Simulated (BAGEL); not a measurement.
# HF/6-31G(d) (density fitting with cc-pvqz-jkfit, spherical functions) run of C5H6S (3-methylthiophene)

What is the energy change on altering one bond length of C5H6S (3-methylthiophene) at HF/6-31G* (density fitting with cc-pvqz-jkfit, spherical functions)? 

The results are computed with BAGEL 1.2.2.

### Step 1. Starting point

C5H6S has 12 atoms, charge 0, and is taken as a singlet. As SMILES, `Cc1ccsc1`. Geometry: relaxed at PBE0-D4/def2-TZVP.

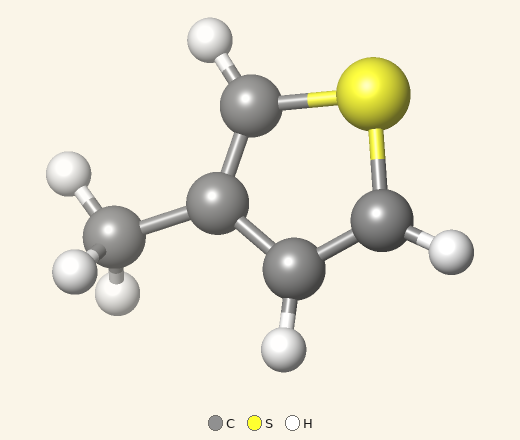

The structure, seen from a chosen angle (carbon grey, sulfur yellow, hydrogen white).

### Step 2. The energy at HF/6-31G(d) (density fitting with cc-pvqz-jkfit, spherical functions)

hf.json

```json
{ "bagel" : [

{
  "title" : "molecule",
  "basis" : "6-31gs.json",
  "df_basis" : "cc-pvqz-jkfit",
  "angstrom" : true,
  "geometry" : [
    { "atom" : "C", "xyz" : [      -0.559360,      -0.591360,       1.528550 ] },
    { "atom" : "C", "xyz" : [      -0.158900,       0.026180,       0.229440 ] },
    { "atom" : "C", "xyz" : [       0.775370,      -0.553790,      -0.673670 ] },
    { "atom" : "C", "xyz" : [       0.977320,       0.197620,      -1.791100 ] },
    { "atom" : "S", "xyz" : [       0.036710,       1.618980,      -1.762770 ] },
    { "atom" : "C", "xyz" : [      -0.635610,       1.213700,      -0.247630 ] },
    { "atom" : "H", "xyz" : [      -1.290180,       0.026330,       2.051760 ] },
    { "atom" : "H", "xyz" : [      -1.001710,      -1.579720,       1.376020 ] },
    { "atom" : "H", "xyz" : [       0.304250,      -0.721100,       2.186730 ] },
    { "atom" : "H", "xyz" : [       1.276270,      -1.496870,      -0.493190 ] },
    { "atom" : "H", "xyz" : [       1.628230,      -0.010670,      -2.626420 ] },
    { "atom" : "H", "xyz" : [      -1.352420,       1.870700,       0.222270 ] }
  ]
},

{
  "title" : "hf"
},

{
  "title" : "print",
  "file" : "orbitals.molden",
  "orbitals" : true
}

]}
```

The basis set 6-31G* is read from a file made from the Basis Set Exchange's data (not shown).

Launch:

```
BAGEL_NUM_THREADS=1 BAGEL hf.json > hf.out
```

Output:

```text
* using 1 threads per process

  ===============================================================
  ===============================================================

  *** Geometry ***

  { "atom" : "C", "xyz" : [     -1.057037,     -1.117508,      2.888541 ] },
  { "atom" : "C", "xyz" : [     -0.300277,      0.049473,      0.433579 ] },
  { "atom" : "C", "xyz" : [      1.465237,     -1.046511,     -1.273052 ] },
  { "atom" : "C", "xyz" : [      1.846867,      0.373448,     -3.384688 ] },
  { "atom" : "S", "xyz" : [      0.069372,      3.059429,     -3.331153 ] },
  { "atom" : "C", "xyz" : [     -1.201129,      2.293561,     -0.467953 ] },
  { "atom" : "H", "xyz" : [     -2.438087,      0.049756,      3.877264 ] },
  { "atom" : "H", "xyz" : [     -1.892958,     -2.985238,      2.600301 ] },
  { "atom" : "H", "xyz" : [      0.574949,     -1.362682,      4.132321 ] },
  { "atom" : "H", "xyz" : [      2.411801,     -2.828674,     -0.931994 ] },
  { "atom" : "H", "xyz" : [      3.076909,     -0.020163,     -4.963214 ] },
  { "atom" : "H", "xyz" : [     -2.555703,      3.535111,      0.420029 ] },

  Number of auxiliary basis functions:      984

  Since a DF basis is specified, we compute 2- and 3-index integrals:
    o Being stored without compression. Storage requirement is 0.079 GB

  Number of basis functions:      100
  Number of electrons      :       52

    * METHOD: MOLECULE                             0.98

  *** RHF ***

  === Nuclear Repulsion ===
   271.8009426302

      * DIIS with orbital gradients will be used.

  === RHF iteration (6-31gs.json) ===
      0       -590.17998913          0.01268689           0.19
      1       -590.29457327          0.00608611           0.19
      2       -590.32132729          0.00206513           0.18
      3       -590.32523215          0.00047371           0.18
      4       -590.32544989          0.00013352           0.18
      5       -590.32550123          0.00005705           0.18
      6       -590.32551183          0.00002554           0.19
      7       -590.32551358          0.00000783           0.18
      8       -590.32551375          0.00000293           0.18
      9       -590.32551376          0.00000124           0.18
     10       -590.32551376          0.00000038           0.18
     11       -590.32551376          0.00000014           0.19
     12       -590.32551376          0.00000006           0.18
     13       -590.32551376          0.00000002           0.18
     14       -590.32551376          0.00000001           0.19
    * SCF iteration converged.

    * Permanent dipole moment:
           (   -0.033064,     0.313320,    -0.276324) a.u.

    * METHOD: HF                                   3.12

    * METHOD: PRINT                                0.01

  ===============================================================
```

Wall time 4.5 s (1 thread of Intel Xeon 6975P-C (Granite Rapids), shared host); peak memory 0.28 GiB.

### Step 3. The distorted shape at the same level

job.json

```json
{ "bagel": [

{
  "title": "molecule",
  "basis": "6-31gs.json",
  "df_basis": "cc-pvqz-jkfit",
  "angstrom": "true",
  "geometry": [
    { "atom": "C", "xyz": [      -1.340453,      -0.341412,       2.530935 ] },
    { "atom": "C", "xyz": [      -0.939993,       0.276128,       1.231825 ] },
    { "atom": "C", "xyz": [      -0.005723,      -0.303842,       0.328715 ] },
    { "atom": "C", "xyz": [       0.196227,       0.447568,      -0.788715 ] },
    { "atom": "S", "xyz": [      -0.744383,       1.868928,      -0.760385 ] },
    { "atom": "C", "xyz": [      -1.416703,       1.463648,       0.754755 ] },
    { "atom": "H", "xyz": [      -2.071273,       0.276278,       3.054145 ] },
    { "atom": "H", "xyz": [      -1.782803,      -1.329772,       2.378405 ] },
    { "atom": "H", "xyz": [      -0.476843,      -0.471152,       3.189115 ] },
    { "atom": "H", "xyz": [       0.495177,      -1.246922,       0.509195 ] },
    { "atom": "H", "xyz": [       1.628230,      -0.010670,      -2.626420 ] },
    { "atom": "H", "xyz": [      -2.133513,       2.120648,       1.224655 ] }
  ]
},

{ "title": "hf" },

{ "title": "print", "file": "orbitals.molden", "orbitals": "true" }

]}
```

The basis set 6-31G* is read from a file made from the Basis Set Exchange's data (not shown).

Launch:

```
BAGEL_NUM_THREADS=1 BAGEL job.json > job.out
```

Output:

```text
* using 1 threads per process

  ===============================================================
  ===============================================================

  *** Geometry ***

  { "atom" : "C", "xyz" : [     -2.533089,     -0.645175,      4.782774 ] },
  { "atom" : "C", "xyz" : [     -1.776329,      0.521806,      2.327812 ] },
  { "atom" : "C", "xyz" : [     -0.010815,     -0.574178,      0.621181 ] },
  { "atom" : "C", "xyz" : [      0.370815,      0.845781,     -1.490455 ] },
  { "atom" : "S", "xyz" : [     -1.406680,      3.531762,     -1.436919 ] },
  { "atom" : "C", "xyz" : [     -2.677181,      2.765894,      1.426280 ] },
  { "atom" : "H", "xyz" : [     -3.914139,      0.522090,      5.771498 ] },
  { "atom" : "H", "xyz" : [     -3.369009,     -2.512905,      4.494534 ] },
  { "atom" : "H", "xyz" : [     -0.901103,     -0.890348,      6.026554 ] },
  { "atom" : "H", "xyz" : [      0.935749,     -2.356341,      0.962239 ] },
  { "atom" : "H", "xyz" : [      3.076909,     -0.020163,     -4.963214 ] },
  { "atom" : "H", "xyz" : [     -4.031755,      4.007444,      2.314263 ] },

  Number of auxiliary basis functions:      984

  Since a DF basis is specified, we compute 2- and 3-index integrals:
    o Being stored without compression. Storage requirement is 0.079 GB

  Number of basis functions:      100
  Number of electrons      :       52

    * METHOD: MOLECULE                             0.98

  *** RHF ***

  === Nuclear Repulsion ===
   267.8200697471

      * DIIS with orbital gradients will be used.

  === RHF iteration (6-31gs.json) ===
      0       -589.90846413          0.01329302           0.18
      1       -590.03628036          0.00834604           0.17
      2       -590.08876443          0.00230500           0.17
      3       -590.09428978          0.00083676           0.17
      4       -590.09498693          0.00031794           0.17
      5       -590.09512230          0.00011334           0.17
      6       -590.09515003          0.00006513           0.17
      7       -590.09516036          0.00002289           0.17
      8       -590.09516168          0.00001034           0.18
      9       -590.09516189          0.00000498           0.17
     10       -590.09516194          0.00000334           0.17
     11       -590.09516195          0.00000109           0.17
     12       -590.09516196          0.00000058           0.17
     13       -590.09516196          0.00000030           0.17
     14       -590.09516196          0.00000009           0.17
     15       -590.09516196          0.00000005           0.17
     16       -590.09516196          0.00000003           0.17
     17       -590.09516196          0.00000002           0.17
     18       -590.09516196          0.00000001           0.17
    * SCF iteration converged.

    * Permanent dipole moment:
           (    0.296410,     0.194867,    -0.685366) a.u.

    * METHOD: HF                                   3.62

    * METHOD: PRINT                                0.01

  ===============================================================
```

Run time: 4.8 s. Hardware: 1 thread of Intel Xeon 6975P-C (Granite Rapids), shared host; peak memory 0.28 GiB.

### Step 4. Results

At HF/6-31G* (density fitting with cc-pvqz-jkfit, spherical functions):

| quantity | value |
| --- | --- |
| first shape: total energy | -590.32551 Eh |
| first shape: dipole moment | 1.07 D |
| first shape: HOMO energy | -8.62 eV |
| first shape: LUMO energy | 3.80 eV |
| first shape: HOMO–LUMO gap | 12.42 eV |
| distorted shape: total energy | -590.09516 Eh |
| distorted shape: dipole moment | 1.96 D |
| distorted shape: HOMO energy | -8.96 eV |
| distorted shape: LUMO energy | -0.15 eV |
| distorted shape: HOMO–LUMO gap | 8.81 eV |
| energy change with the C4–H11 bond stretched from 1.079 to 2.374 Å | 6.268 eV |

**Reading.** One bond (distorted shape) is far stretched, which a spin-restricted single reference describes badly; a broken-symmetry solution may lie lower. With the C4–H11 bond stretched from 1.079 to 2.374 Å the energy rises by 6.27 eV (145 kcal/mol). The first shape isn't relaxed at this level, so the change isn't measured from a minimum. A restricted reference can't describe the breaking bond well at this length.
